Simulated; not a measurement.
**Molecular dynamics of BNH6 (part 1 of 3)**

System: BNH6.
Method: RKS r2SCANh-D4/def2-SVPD.

It belongs to a series of runs on one base structure; here: dynamics from the highest image of the converged band.

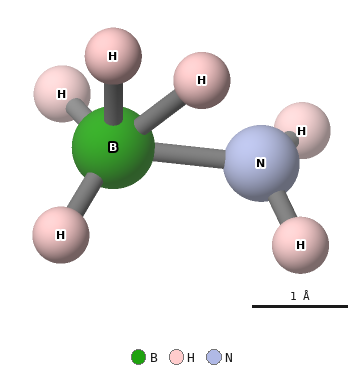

Fig. 1: The starting structure (ball-and-stick view, seen at a tilt). Bond lengths as drawn: B–H 1.21 to 1.38 Å, B–N 1.57 Å and H–N 1.01 Å.

## Key numbers

| quantity | value |
| --- | --- |
| outcome | finished |
| mean temperature over the second half | 1042 K |
| trajectory | 200 steps, 100 fs |
| ensemble | nve |
| temperature in the input | 100.0 K |
| time step | 0.5 fs |
| potential energy (last step) | −2260.1249 eV |
| mean-field energy (last step) | −2260.1071 eV |
| largest force (length of the vector) (last step) | 2.409 eV/Å |
| hardware | 2 threads of AMD EPYC (Zen 2), 12 GiB of memory available, shared host |
| wall time | 3.9 min (CPU time 7.4 min) |
| peak memory | 0.2 GiB |

So short a trajectory is not equilibrated.

## Input
```yaml
crystal:
  periodic: [false, false, false]
  atoms:
    - { symbol: B, position_ang: [0.028277, -0.347243, 0.112555] }
    - { symbol: H, position_ang: [-0.248667, 0.326197, 1.272772] }
    - { symbol: H, position_ang: [1.081821, 0.134239, -0.221993] }
    - { symbol: H, position_ang: [-0.960153, -0.143266, -0.546935] }
    - { symbol: "N", position_ang: [0.12693, -1.798532, 0.709711] }
    - { symbol: H, position_ang: [-0.60259, -2.454386, 0.474464] }
    - { symbol: H, position_ang: [1.038276, -2.229217, 0.751587] }
    - { symbol: H, position_ang: [-0.148097, -0.651392, 1.445239] }
basis:
  gaussian: { orbitals: def2-SVPD }
hamiltonian:
  xc: r2scanh
  dispersion: d4
md:
  timestep: 0.5
  n_steps: 200
  ensemble: nve
  temperature: 100.0
  initial_velocities: maxwell_boltzmann
  seed: 10597
```

Launch command:
```bash
dft run input.yaml --threads 2 --pin off --max-ram 3072MiB --backend cpu --events-out ev --progress --plain --runs-dir out
```

## What the program printed
```
Engine: dft, x86_64-unknown-linux-gnu
Functional definition: r2SCANh
  parameter a = 0.1
  parameter k0 = 0.174
  parameter k1 = 0.065
  parameter a1 = 4.9479
  exchange = (1 - a)*r2scan_x(k0 = k0, k1 = k1, a1 = a1) + a*exact_x
  correlation = r2scan_c
718 factors; their error is unknown
mean field evaluation 1: about -2254.7291 eV, gradient 4.7e1 eV
mean field evaluation 2: about -2249.1969 eV, gradient 6.7e1 eV
mean field evaluation 4: about -2259.5510 eV, gradient 2.0e0 eV
mean field evaluation 8: about -2259.5463 eV, gradient 2.4e-2 eV
mean field -2259.54628031 eV, -83.0367942258 hartree, gradient 1.7e-5 eV, S^2 0.000000; 0 other end points of the search recorded, 0 dependent functions left out
the calculation of the forces begins
reference -2259.54628929 eV, -83.0367945560 hartree; 9, 9 occupied and 79, 79 virtual orbitals, 718 factors
md step     0: t =     0.00 fs  T =   100.0 K  F+E_penalty+E_count = -2259.56407728 eV  E_kin = 0.077556 eV  conserved = -2259.48652128 eV  (24 SCF iters)
these checks for a lower state are left out or cut short: starts, cluster_reference, orbital_swaps, neighbouring_geometries, increment
718 factors; their error is unknown
mean field evaluation 16: about -2259.5596 eV, gradient 1.6e-3 eV
mean field -2259.54318627 eV, -83.0366805220 hartree, gradient 2.3e-5 eV, S^2 0.000000; 0 other end points of the search recorded, 0 dependent functions left out
the calculation of the forces begins
reference -2259.54319528 eV, -83.0366808530 hartree; 9, 9 occupied and 79, 79 virtual orbitals, 718 factors
md step     1: t =     0.50 fs  T =    96.0 K  F+E_penalty+E_count = -2259.56097867 eV  E_kin = 0.074491 eV  conserved = -2259.48648815 eV  (28 SCF iters)
[... from here on the SCF iterations and repeated set-up lines of each step are left out, up to the last step ...]
md step     2: t =     1.00 fs  T =    85.1 K  F+E_penalty+E_count = -2259.55237536 eV  E_kin = 0.066014 eV  conserved = -2259.48636134 eV  (28 SCF iters)
md step     3: t =     1.50 fs  T =    69.8 K  F+E_penalty+E_count = -2259.54032515 eV  E_kin = 0.054151 eV  conserved = -2259.48617372 eV  (29 SCF iters)
md step     4: t =     2.00 fs  T =    53.9 K  F+E_penalty+E_count = -2259.52781656 eV  E_kin = 0.041837 eV  conserved = -2259.48597957 eV  (29 SCF iters)
md step     5: t =     2.50 fs  T =    41.4 K  F+E_penalty+E_count = -2259.51791360 eV  E_kin = 0.032075 eV  conserved = -2259.48583881 eV  (29 SCF iters)
md step     6: t =     3.00 fs  T =    34.9 K  F+E_penalty+E_count = -2259.51282586 eV  E_kin = 0.027030 eV  conserved = -2259.48579571 eV  (29 SCF iters)
md step     7: t =     3.50 fs  T =    35.3 K  F+E_penalty+E_count = -2259.51323137 eV  E_kin = 0.027371 eV  conserved = -2259.48586020 eV  (28 SCF iters)
md step     8: t =     4.00 fs  T =    41.4 K  F+E_penalty+E_count = -2259.51813146 eV  E_kin = 0.032129 eV  conserved = -2259.48600215 eV  (28 SCF iters)
md step     9: t =     4.50 fs  T =    50.5 K  F+E_penalty+E_count = -2259.52531656 eV  E_kin = 0.039153 eV  conserved = -2259.48616387 eV  (27 SCF iters)
md step    10: t =     5.00 fs  T =    59.3 K  F+E_penalty+E_count = -2259.53225178 eV  E_kin = 0.045966 eV  conserved = -2259.48628535 eV  (29 SCF iters)
md step    11: t =     5.50 fs  T =    65.3 K  F+E_penalty+E_count = -2259.53699895 eV  E_kin = 0.050669 eV  conserved = -2259.48632962 eV  (29 SCF iters)
md step    12: t =     6.00 fs  T =    67.7 K  F+E_penalty+E_count = -2259.53879204 eV  E_kin = 0.052497 eV  conserved = -2259.48629513 eV  (29 SCF iters)
md step    13: t =     6.50 fs  T =    66.9 K  F+E_penalty+E_count = -2259.53807718 eV  E_kin = 0.051868 eV  conserved = -2259.48620956 eV  (28 SCF iters)
md step    14: t =     7.00 fs  T =    64.5 K  F+E_penalty+E_count = -2259.53610591 eV  E_kin = 0.049995 eV  conserved = -2259.48611048 eV  (29 SCF iters)
md step    15: t =     7.50 fs  T =    62.3 K  F+E_penalty+E_count = -2259.53437192 eV  E_kin = 0.048348 eV  conserved = -2259.48602427 eV  (29 SCF iters)
md step    16: t =     8.00 fs  T =    62.2 K  F+E_penalty+E_count = -2259.53420617 eV  E_kin = 0.048250 eV  conserved = -2259.48595634 eV  (25 SCF iters)
md step    17: t =     8.50 fs  T =    65.5 K  F+E_penalty+E_count = -2259.53668113 eV  E_kin = 0.050784 eV  conserved = -2259.48589668 eV  (29 SCF iters)
md step    18: t =     9.00 fs  T =    73.4 K  F+E_penalty+E_count = -2259.54275259 eV  E_kin = 0.056920 eV  conserved = -2259.48583235 eV  (29 SCF iters)
md step    19: t =     9.50 fs  T =    87.3 K  F+E_penalty+E_count = -2259.55344761 eV  E_kin = 0.067688 eV  conserved = -2259.48575921 eV  (29 SCF iters)
md step    20: t =    10.00 fs  T =   108.6 K  F+E_penalty+E_count = -2259.56992831 eV  E_kin = 0.084244 eV  conserved = -2259.48568455 eV  (29 SCF iters)
md step    21: t =    10.50 fs  T =   138.9 K  F+E_penalty+E_count = -2259.59338393 eV  E_kin = 0.107761 eV  conserved = -2259.48562311 eV  (29 SCF iters)
md step    22: t =    11.00 fs  T =   179.5 K  F+E_penalty+E_count = -2259.62481308 eV  E_kin = 0.139223 eV  conserved = -2259.48558968 eV  (29 SCF iters)
md step    23: t =    11.50 fs  T =   231.1 K  F+E_penalty+E_count = -2259.66480751 eV  E_kin = 0.179213 eV  conserved = -2259.48559444 eV  (28 SCF iters)
md step    24: t =    12.00 fs  T =   293.7 K  F+E_penalty+E_count = -2259.71342060 eV  E_kin = 0.227779 eV  conserved = -2259.48564208 eV  (29 SCF iters)
md step    25: t =    12.50 fs  T =   366.7 K  F+E_penalty+E_count = -2259.77013680 eV  E_kin = 0.284400 eV  conserved = -2259.48573720 eV  (29 SCF iters)
md step    26: t =    13.00 fs  T =   448.7 K  F+E_penalty+E_count = -2259.83386557 eV  E_kin = 0.347970 eV  conserved = -2259.48589547 eV  (29 SCF iters)
md step    27: t =    13.50 fs  T =   537.2 K  F+E_penalty+E_count = -2259.90280858 eV  E_kin = 0.416659 eV  conserved = -2259.48614935 eV  (28 SCF iters)
md step    28: t =    14.00 fs  T =   628.7 K  F+E_penalty+E_count = -2259.97411401 eV  E_kin = 0.487581 eV  conserved = -2259.48653282 eV  (29 SCF iters, 3 dispersion substeps)
md step    29: t =    14.50 fs  T =   717.6 K  F+E_penalty+E_count = -2260.04356692 eV  E_kin = 0.556555 eV  conserved = -2259.48701166 eV  (28 SCF iters, 3 dispersion substeps)
md step    30: t =    15.00 fs  T =   798.0 K  F+E_penalty+E_count = -2260.10629344 eV  E_kin = 0.618924 eV  conserved = -2259.48736950 eV  (28 SCF iters, 3 dispersion substeps)
md step    31: t =    15.50 fs  T =   867.4 K  F+E_penalty+E_count = -2260.15993965 eV  E_kin = 0.672758 eV  conserved = -2259.48718129 eV  (28 SCF iters, 3 dispersion substeps)
md step    32: t =    16.00 fs  T =   933.7 K  F+E_penalty+E_count = -2260.21026172 eV  E_kin = 0.724102 eV  conserved = -2259.48615975 eV  (28 SCF iters, 3 dispersion substeps)
md step    33: t =    16.50 fs  T =  1017.4 K  F+E_penalty+E_count = -2260.27393489 eV  E_kin = 0.789078 eV  conserved = -2259.48485699 eV  (27 SCF iters, 3 dispersion substeps)
md step    34: t =    17.00 fs  T =  1141.1 K  F+E_penalty+E_count = -2260.36970694 eV  E_kin = 0.885009 eV  conserved = -2259.48469751 eV  (25 SCF iters, 3 dispersion substeps)
md step    35: t =    17.50 fs  T =  1305.6 K  F+E_penalty+E_count = -2260.49908591 eV  E_kin = 1.012594 eV  conserved = -2259.48649215 eV  (26 SCF iters, 3 dispersion substeps)
md step    36: t =    18.00 fs  T =  1479.3 K  F+E_penalty+E_count = -2260.63645860 eV  E_kin = 1.147248 eV  conserved = -2259.48921040 eV  (27 SCF iters, 3 dispersion substeps)
md step    37: t =    18.50 fs  T =  1615.0 K  F+E_penalty+E_count = -2260.74364503 eV  E_kin = 1.252557 eV  conserved = -2259.49108789 eV  (27 SCF iters, 3 dispersion substeps)
md step    38: t =    19.00 fs  T =  1680.0 K  F+E_penalty+E_count = -2260.79432709 eV  E_kin = 1.302972 eV  conserved = -2259.49135539 eV  (27 SCF iters, 3 dispersion substeps)
md step    39: t =    19.50 fs  T =  1669.6 K  F+E_penalty+E_count = -2260.78529003 eV  E_kin = 1.294863 eV  conserved = -2259.49042734 eV  (27 SCF iters, 3 dispersion substeps)
md step    40: t =    20.00 fs  T =  1601.6 K  F+E_penalty+E_count = -2260.73116065 eV  E_kin = 1.242113 eV  conserved = -2259.48904752 eV  (28 SCF iters, 3 dispersion substeps)
md step    41: t =    20.50 fs  T =  1503.3 K  F+E_penalty+E_count = -2260.65364962 eV  E_kin = 1.165899 eV  conserved = -2259.48775055 eV  (28 SCF iters, 3 dispersion substeps)
md step    42: t =    21.00 fs  T =  1401.1 K  F+E_penalty+E_count = -2260.57340747 eV  E_kin = 1.086631 eV  conserved = -2259.48677654 eV  (28 SCF iters, 3 dispersion substeps)
md step    43: t =    21.50 fs  T =  1315.1 K  F+E_penalty+E_count = -2260.50613750 eV  E_kin = 1.019963 eV  conserved = -2259.48617439 eV  (28 SCF iters, 3 dispersion substeps)
md step    44: t =    22.00 fs  T =  1258.1 K  F+E_penalty+E_count = -2260.46164994 eV  E_kin = 0.975740 eV  conserved = -2259.48590965 eV  (28 SCF iters, 3 dispersion substeps)
md step    45: t =    22.50 fs  T =  1235.6 K  F+E_penalty+E_count = -2260.44423507 eV  E_kin = 0.958299 eV  conserved = -2259.48593653 eV  (28 SCF iters, 3 dispersion substeps)
md step    46: t =    23.00 fs  T =  1247.0 K  F+E_penalty+E_count = -2260.45333493 eV  E_kin = 0.967113 eV  conserved = -2259.48622177 eV  (28 SCF iters, 3 dispersion substeps)
md step    47: t =    23.50 fs  T =  1285.9 K  F+E_penalty+E_count = -2260.48408072 eV  E_kin = 0.997327 eV  conserved = -2259.48675418 eV  (28 SCF iters, 3 dispersion substeps)
md step    48: t =    24.00 fs  T =  1341.0 K  F+E_penalty+E_count = -2260.52755864 eV  E_kin = 1.040025 eV  conserved = -2259.48753326 eV  (28 SCF iters, 3 dispersion substeps)
md step    49: t =    24.50 fs  T =  1395.7 K  F+E_penalty+E_count = -2260.57099623 eV  E_kin = 1.082466 eV  conserved = -2259.48852981 eV  (28 SCF iters, 3 dispersion substeps)
md step    50: t =    25.00 fs  T =  1429.8 K  F+E_penalty+E_count = -2260.59851917 eV  E_kin = 1.108921 eV  conserved = -2259.48959768 eV  (27 SCF iters, 3 dispersion substeps)
md step    51: t =    25.50 fs  T =  1422.8 K  F+E_penalty+E_count = -2260.59379204 eV  E_kin = 1.103431 eV  conserved = -2259.49036060 eV  (27 SCF iters, 3 dispersion substeps)
md step    52: t =    26.00 fs  T =  1361.4 K  F+E_penalty+E_count = -2260.54607797 eV  E_kin = 1.055874 eV  conserved = -2259.49020366 eV  (27 SCF iters, 3 dispersion substeps)
md step    53: t =    26.50 fs  T =  1251.7 K  F+E_penalty+E_count = -2260.45938046 eV  E_kin = 0.970743 eV  conserved = -2259.48863781 eV  (24 SCF iters, 3 dispersion substeps)
md step    54: t =    27.00 fs  T =  1125.2 K  F+E_penalty+E_count = -2260.35878014 eV  E_kin = 0.872683 eV  conserved = -2259.48609751 eV  (26 SCF iters, 3 dispersion substeps)
md step    55: t =    27.50 fs  T =  1029.7 K  F+E_penalty+E_count = -2260.28284857 eV  E_kin = 0.798601 eV  conserved = -2259.48424802 eV  (28 SCF iters, 3 dispersion substeps)
md step    56: t =    28.00 fs  T =   998.8 K  F+E_penalty+E_count = -2260.25923527 eV  E_kin = 0.774627 eV  conserved = -2259.48460828 eV  (27 SCF iters, 3 dispersion substeps)
md step    57: t =    28.50 fs  T =  1026.9 K  F+E_penalty+E_count = -2260.28317790 eV  E_kin = 0.796410 eV  conserved = -2259.48676750 eV  (27 SCF iters, 3 dispersion substeps)
md step    58: t =    29.00 fs  T =  1075.3 K  F+E_penalty+E_count = -2260.32286622 eV  E_kin = 0.833959 eV  conserved = -2259.48890676 eV  (27 SCF iters, 3 dispersion substeps)
md step    59: t =    29.50 fs  T =  1102.8 K  F+E_penalty+E_count = -2260.34510151 eV  E_kin = 0.855315 eV  conserved = -2259.48978682 eV  (28 SCF iters, 3 dispersion substeps)
md step    60: t =    30.00 fs  T =  1089.4 K  F+E_penalty+E_count = -2260.33430012 eV  E_kin = 0.844859 eV  conserved = -2259.48944078 eV  (28 SCF iters, 3 dispersion substeps)
md step    61: t =    30.50 fs  T =  1038.0 K  F+E_penalty+E_count = -2260.29356766 eV  E_kin = 0.805070 eV  conserved = -2259.48849797 eV  (28 SCF iters, 3 dispersion substeps)
md step    62: t =    31.00 fs  T =   965.2 K  F+E_penalty+E_count = -2260.23608047 eV  E_kin = 0.748583 eV  conserved = -2259.48749719 eV  (28 SCF iters, 3 dispersion substeps)
md step    63: t =    31.50 fs  T =   889.8 K  F+E_penalty+E_count = -2260.17681349 eV  E_kin = 0.690115 eV  conserved = -2259.48669817 eV  (27 SCF iters, 3 dispersion substeps)
md step    64: t =    32.00 fs  T =   827.7 K  F+E_penalty+E_count = -2260.12807547 eV  E_kin = 0.641900 eV  conserved = -2259.48617538 eV  (28 SCF iters, 3 dispersion substeps)
md step    65: t =    32.50 fs  T =   789.1 K  F+E_penalty+E_count = -2260.09791836 eV  E_kin = 0.611975 eV  conserved = -2259.48594302 eV  (28 SCF iters, 3 dispersion substeps)
md step    66: t =    33.00 fs  T =   778.3 K  F+E_penalty+E_count = -2260.08965442 eV  E_kin = 0.603624 eV  conserved = -2259.48602994 eV  (27 SCF iters, 3 dispersion substeps)
md step    67: t =    33.50 fs  T =   792.8 K  F+E_penalty+E_count = -2260.10136241 eV  E_kin = 0.614870 eV  conserved = -2259.48649246 eV  (28 SCF iters, 3 dispersion substeps)
md step    68: t =    34.00 fs  T =   822.4 K  F+E_penalty+E_count = -2260.12520627 eV  E_kin = 0.637845 eV  conserved = -2259.48736164 eV  (28 SCF iters, 3 dispersion substeps)
md step    69: t =    34.50 fs  T =   849.5 K  F+E_penalty+E_count = -2260.14736295 eV  E_kin = 0.658832 eV  conserved = -2259.48853066 eV  (28 SCF iters, 3 dispersion substeps)
md step    70: t =    35.00 fs  T =   851.9 K  F+E_penalty+E_count = -2260.15027536 eV  E_kin = 0.660681 eV  conserved = -2259.48959434 eV  (28 SCF iters, 3 dispersion substeps)
md step    71: t =    35.50 fs  T =   811.8 K  F+E_penalty+E_count = -2260.11940492 eV  E_kin = 0.629612 eV  conserved = -2259.48979296 eV  (24 SCF iters, 3 dispersion substeps)
md step    72: t =    36.00 fs  T =   730.0 K  F+E_penalty+E_count = -2260.05460480 eV  E_kin = 0.566174 eV  conserved = -2259.48843106 eV  (28 SCF iters, 3 dispersion substeps)
md step    73: t =    36.50 fs  T =   635.9 K  F+E_penalty+E_count = -2259.97911422 eV  E_kin = 0.493209 eV  conserved = -2259.48590487 eV  (28 SCF iters, 3 dispersion substeps)
md step    74: t =    37.00 fs  T =   577.1 K  F+E_penalty+E_count = -2259.93177197 eV  E_kin = 0.447603 eV  conserved = -2259.48416926 eV  (28 SCF iters, 3 dispersion substeps)
md step    75: t =    37.50 fs  T =   584.3 K  F+E_penalty+E_count = -2259.93811617 eV  E_kin = 0.453147 eV  conserved = -2259.48496905 eV  (27 SCF iters, 3 dispersion substeps)
md step    76: t =    38.00 fs  T =   642.6 K  F+E_penalty+E_count = -2259.98600590 eV  E_kin = 0.498404 eV  conserved = -2259.48760202 eV  (28 SCF iters, 3 dispersion substeps)
md step    77: t =    38.50 fs  T =   703.5 K  F+E_penalty+E_count = -2260.03541788 eV  E_kin = 0.545587 eV  conserved = -2259.48983039 eV  (28 SCF iters, 3 dispersion substeps)
md step    78: t =    39.00 fs  T =   722.1 K  F+E_penalty+E_count = -2260.05046386 eV  E_kin = 0.560068 eV  conserved = -2259.49039592 eV  (28 SCF iters, 3 dispersion substeps)
md step    79: t =    39.50 fs  T =   683.0 K  F+E_penalty+E_count = -2260.01928540 eV  E_kin = 0.529715 eV  conserved = -2259.48957004 eV  (28 SCF iters, 3 dispersion substeps)
md step    80: t =    40.00 fs  T =   597.9 K  F+E_penalty+E_count = -2259.95189168 eV  E_kin = 0.463723 eV  conserved = -2259.48816860 eV  (28 SCF iters, 3 dispersion substeps)
md step    81: t =    40.50 fs  T =   492.3 K  F+E_penalty+E_count = -2259.86857778 eV  E_kin = 0.381778 eV  conserved = -2259.48680023 eV  (28 SCF iters, 3 dispersion substeps)
md step    82: t =    41.00 fs  T =   392.7 K  F+E_penalty+E_count = -2259.79028100 eV  E_kin = 0.304530 eV  conserved = -2259.48575090 eV  (27 SCF iters, 3 dispersion substeps)
md step    83: t =    41.50 fs  T =   320.3 K  F+E_penalty+E_count = -2259.73352223 eV  E_kin = 0.248402 eV  conserved = -2259.48512053 eV  (27 SCF iters, 3 dispersion substeps)
md step    84: t =    42.00 fs  T =   288.0 K  F+E_penalty+E_count = -2259.70833734 eV  E_kin = 0.223387 eV  conserved = -2259.48495053 eV  (28 SCF iters, 3 dispersion substeps)
md step    85: t =    42.50 fs  T =   299.3 K  F+E_penalty+E_count = -2259.71738477 eV  E_kin = 0.232112 eV  conserved = -2259.48527271 eV  (28 SCF iters, 3 dispersion substeps)
md step    86: t =    43.00 fs  T =   347.3 K  F+E_penalty+E_count = -2259.75546519 eV  E_kin = 0.269376 eV  conserved = -2259.48608961 eV  (27 SCF iters, 3 dispersion substeps)
md step    87: t =    43.50 fs  T =   415.8 K  F+E_penalty+E_count = -2259.80974644 eV  E_kin = 0.322450 eV  conserved = -2259.48729610 eV  (26 SCF iters, 3 dispersion substeps)
md step    88: t =    44.00 fs  T =   481.3 K  F+E_penalty+E_count = -2259.86186629 eV  E_kin = 0.373308 eV  conserved = -2259.48855833 eV  (26 SCF iters, 3 dispersion substeps)
md step    89: t =    44.50 fs  T =   521.4 K  F+E_penalty+E_count = -2259.89361052 eV  E_kin = 0.404382 eV  conserved = -2259.48922842 eV  (25 SCF iters, 3 dispersion substeps)
md step    90: t =    45.00 fs  T =   526.6 K  F+E_penalty+E_count = -2259.89698130 eV  E_kin = 0.408444 eV  conserved = -2259.48853723 eV  (26 SCF iters, 3 dispersion substeps)
md step    91: t =    45.50 fs  T =   514.0 K  F+E_penalty+E_count = -2259.88500741 eV  E_kin = 0.398660 eV  conserved = -2259.48634700 eV  (26 SCF iters, 3 dispersion substeps)
md step    92: t =    46.00 fs  T =   526.2 K  F+E_penalty+E_count = -2259.89211351 eV  E_kin = 0.408132 eV  conserved = -2259.48398129 eV  (26 SCF iters, 3 dispersion substeps)
md step    93: t =    46.50 fs  T =   606.1 K  F+E_penalty+E_count = -2259.95363178 eV  E_kin = 0.470081 eV  conserved = -2259.48355105 eV  (26 SCF iters, 3 dispersion substeps)
md step    94: t =    47.00 fs  T =   760.9 K  F+E_penalty+E_count = -2260.07576033 eV  E_kin = 0.590115 eV  conserved = -2259.48564504 eV  (27 SCF iters, 3 dispersion substeps)
md step    95: t =    47.50 fs  T =   952.7 K  F+E_penalty+E_count = -2260.22744754 eV  E_kin = 0.738850 eV  conserved = -2259.48859747 eV  (27 SCF iters, 3 dispersion substeps)
md step    96: t =    48.00 fs  T =  1126.0 K  F+E_penalty+E_count = -2260.36381756 eV  E_kin = 0.873307 eV  conserved = -2259.49051050 eV  (27 SCF iters, 3 dispersion substeps)
md step    97: t =    48.50 fs  T =  1242.1 K  F+E_penalty+E_count = -2260.45421790 eV  E_kin = 0.963361 eV  conserved = -2259.49085683 eV  (28 SCF iters, 3 dispersion substeps)
md step    98: t =    49.00 fs  T =  1291.3 K  F+E_penalty+E_count = -2260.49165824 eV  E_kin = 1.001518 eV  conserved = -2259.49014003 eV  (28 SCF iters, 3 dispersion substeps)
md step    99: t =    49.50 fs  T =  1286.0 K  F+E_penalty+E_count = -2260.48643697 eV  E_kin = 0.997407 eV  conserved = -2259.48902975 eV  (28 SCF iters, 3 dispersion substeps)
md step   100: t =    50.00 fs  T =  1248.3 K  F+E_penalty+E_count = -2260.45609569 eV  E_kin = 0.968133 eV  conserved = -2259.48796316 eV  (28 SCF iters, 3 dispersion substeps)
md step   101: t =    50.50 fs  T =  1200.5 K  F+E_penalty+E_count = -2260.41819959 eV  E_kin = 0.931045 eV  conserved = -2259.48715482 eV  (28 SCF iters, 3 dispersion substeps)
md step   102: t =    51.00 fs  T =  1160.2 K  F+E_penalty+E_count = -2260.38646559 eV  E_kin = 0.899766 eV  conserved = -2259.48669909 eV  (28 SCF iters, 3 dispersion substeps)
```
